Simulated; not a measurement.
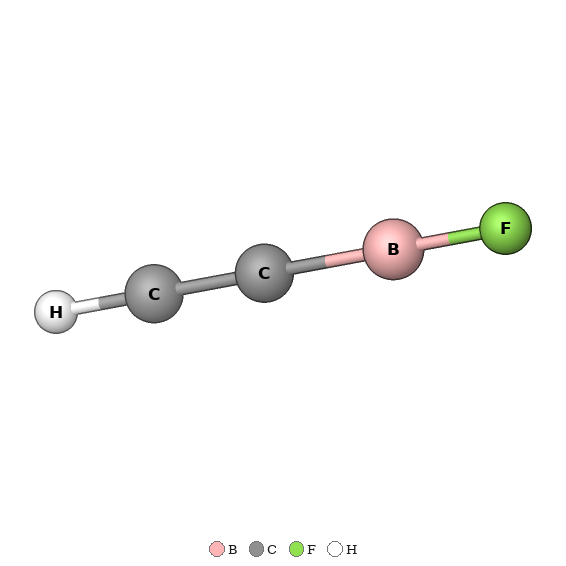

Simulated data, not a measurement (program: the program).

Rendered structure (ball-and-stick style).

Charge +1, singlet.

Identify the structure.

The species is C₂HBF⁺. This geometry has C∞v symmetry. All atoms lie on one line. Coordination: 1 B linear; 2 C linear.

The PBE0-D4/def2-TZVP run behind this (5 atoms in its input) took 3.4 s on 2 threads of Intel Xeon 6975P-C. The host was shared, so the time is rough. The program was a development build.
